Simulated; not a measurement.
## C₃Ge₂: a changed input and its effect

System: C₃Ge₂, multiplicity 3.
Method of run 1: UKS PBE-D4/def2-SVP.

The geometry: PBE-D4/def2-SVP start. Text and figures count atoms from 1; the logs count them from 0 in places.

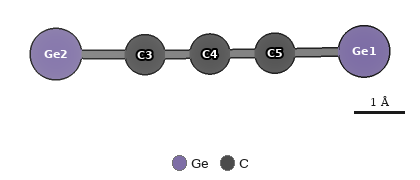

**Figure 1.** The structure as given in the input (ball-and-stick view, seen at a tilt; atoms are numbered from 1 in the order of the input). Sticks mark near contacts. Bond lengths as drawn: C–C 1.30 Å and C–Ge 1.79 Å.

**Input, run 1**
```yaml
crystal:
  periodic: [false, false, false]
  atoms:
    - {symbol: Ge, position_ang: [-1.635956, -2.408109, 1.050294]}
    - {symbol: Ge, position_ang: [1.637284, 2.418749, -1.023192]}
    - {symbol: C, position_ang: [0.681863, 1.015047, -0.450034]}
    - {symbol: C, position_ang: [-0.000229, -0.004288, -0.010393]}
    - {symbol: C, position_ang: [-0.682962, -1.021410, 0.433334]}
basis:
  gaussian: {orbitals: def2-SVP}
magnetization: {spin_polarized: true, initial_magnetization: 2}
hamiltonian: {xc: pbe, dispersion: d4}
scf: {lower_state_search: "off"}
output: {orbitals: {seedname: orbitals}}
relax: {f_tol: 0.02, max_steps: 100}
```

Launched with:
```bash
dft run in.yaml --threads 4 --pin off --events-out ev --progress --plain --max-ram 4787MiB
```

Hardware: 4 threads of Arm Neoverse V2, 23 GiB of memory available, shared host.

**Output, shortened to warnings, some set-up lines, iterations and results (run 1)**
```
[...]
mean field evaluation 1: about -116073.4453 eV, gradient 6.8e1 eV
mean field evaluation 2: about -115709.3960 eV, gradient 1.8e2 eV
mean field evaluation 4: about -116098.1809 eV, gradient 3.4e1 eV
mean field evaluation 8: about -116105.1287 eV, gradient 5.6e-1 eV
mean field evaluation 16: about -116105.0494 eV, gradient 1.1e-3 eV
mean field evaluation 32: about -116105.0494 eV, gradient 2.7e-4 eV
relax step   1: F+E_penalty+E_count = -116105.21641441 eV  Δ(F+E_penalty+E_count) = +0.000e0 eV  max|allowed force component| = 1.220e0 eV/Å  Δτ_max = 0.0000 Å  (96 SCF …
relax step   2: F+E_penalty+E_count = -116105.29102887 eV  Δ(F+E_penalty+E_count) = -7.461e-2 eV  max|allowed force component| = 5.165e-1 eV/Å  Δτ_max = 0.0351 Å  (78 SCF …
mean field evaluation 64: about -116105.1419 eV, gradient 3.5e-1 eV
relax step   3: F+E_penalty+E_count = -116105.30717049 eV  Δ(F+E_penalty+E_count) = -1.614e-2 eV  max|allowed force component| = 4.517e-2 eV/Å  Δτ_max = 0.0240 Å  (81 SCF …
relax step   4: F+E_penalty+E_count = -116105.30728787 eV  Δ(F+E_penalty+E_count) = -1.174e-4 eV  max|allowed force component| = 8.867e-3 eV/Å  Δτ_max = 0.0024 Å  (70 SCF …
Total energy: -116105.30732234 eV, -4266.7913450920 hartree
Atom 0 at    -1.667124    -2.458237     1.065415 Å, force     0.002871    -0.001791    -0.001551 eV/Å
Atom 1 at     1.668206     2.464095    -1.050001 Å, force    -0.002824    -0.001018    -0.004795 eV/Å
Atom 2 at     0.684080     1.014962    -0.444815 Å, force     0.006552    -0.000666     0.008867 eV/Å
Atom 3 at    -0.000090    -0.002356    -0.005639 Å, force    -0.001110    -0.000327    -0.002412 eV/Å
Atom 4 at    -0.685072    -1.018475     0.435049 Å, force    -0.005489     0.003802    -0.000109 eV/Å
Dipole moment:     0.000675     0.000882     0.003078 e Å
Checks for a lower state left out: stability, starts, cluster_reference, orbital_swaps, neighbouring_geometries, increment
```

For run 2 the input was changed thus:
```diff
-magnetization: {spin_polarized: true, initial_magnetization: 2}
+total_charge: 1
+magnetization: {spin_polarized: true, initial_magnetization: 1}
```

What does this change do to the results?

The two differ by one electron: with each relaxed, removing it changes the energy by 6.47 eV. The HOMO goes from −4.16 to −10.33 eV. The LUMO goes from −5.14 to −10.15 eV. Where the LUMO lies below the HOMO, the two belong to different spins, or the levels aren't filled from the bottom.

**Output, shortened to warnings, some set-up lines, iterations and results (run 2)**
```
[...]
mean field evaluation 1: about -116055.9675 eV, gradient 7.5e1 eV
mean field evaluation 2: about -115658.1360 eV, gradient 1.9e2 eV
mean field evaluation 4: about -116091.9779 eV, gradient 3.4e1 eV
mean field evaluation 8: about -116098.6663 eV, gradient 4.7e-1 eV
mean field evaluation 16: about -116098.5863 eV, gradient 9.7e-4 eV
mean field evaluation 32: about -116098.5863 eV, gradient 5.7e-5 eV
relax step   1: F+E_penalty+E_count = -116098.74092858 eV  Δ(F+E_penalty+E_count) = +0.000e0 eV  max|allowed force component| = 1.423e0 eV/Å  Δτ_max = 0.0000 Å  (95 SCF …
relax step   2: F+E_penalty+E_count = -116098.82354409 eV  Δ(F+E_penalty+E_count) = -8.262e-2 eV  max|allowed force component| = 5.184e-1 eV/Å  Δτ_max = 0.0347 Å  (63 SCF …
relax step   3: F+E_penalty+E_count = -116098.78999630 eV  Δ(F+E_penalty+E_count) = +3.355e-2 eV  max|allowed force component| = 1.304e0 eV/Å  Δτ_max = 0.0561 Å  (53 SCF …
mean field evaluation 64: about -116098.6870 eV, gradient 8.2e-5 eV
relax step   4: F+E_penalty+E_count = -116098.83908907 eV  Δ(F+E_penalty+E_count) = -1.554e-2 eV  max|allowed force component| = 3.718e-2 eV/Å  Δτ_max = 0.0240 Å  (65 SCF …
relax step   5: F+E_penalty+E_count = -116098.83921659 eV  Δ(F+E_penalty+E_count) = -1.275e-4 eV  max|allowed force component| = 1.172e-3 eV/Å  Δτ_max = 0.0080 Å  (23 SCF …
Total energy: -116098.83925509 eV, -4266.5536480051 hartree
Atom 0 at    -1.665635    -2.459990     1.060117 Å, force    -0.000219    -0.000606    -0.000237 eV/Å
Atom 1 at     1.665975     2.461252    -1.056629 Å, force     0.000158     0.000148    -0.000996 eV/Å
Atom 2 at     0.686293     1.013698    -0.437721 Å, force    -0.000111    -0.000181     0.001172 eV/Å
Atom 3 at    -0.000140    -0.000471    -0.001310 Å, force     0.000075     0.000037     0.000282 eV/Å
Atom 4 at    -0.686493    -1.014500     0.435552 Å, force     0.000096     0.000601    -0.000221 eV/Å
Dipole moment:    -0.000018     0.000318     0.000714 e Å
Checks for a lower state left out: stability, starts, cluster_reference, orbital_swaps, neighbouring_geometries, increment
```

**The two runs side by side**

| quantity | run 1 | run 2 |
| --- | --- | --- |
| outcome | converged | converged |
| total energy (hartree) | −4266.791345 | −4266.553648 |
| HOMO (eV) | −4.16 | −10.33 |
| LUMO (eV) | −5.14 | −10.15 |
| dipole moment (D) | 0.02 | – |
| ⟨S²⟩ | 2.005 | 0.758 |
| largest force (eV/Å) | 0.011 | 0.001 |
| basis functions | 106 | 106 |
| wall time (shared host) | 18 s | 16 s |
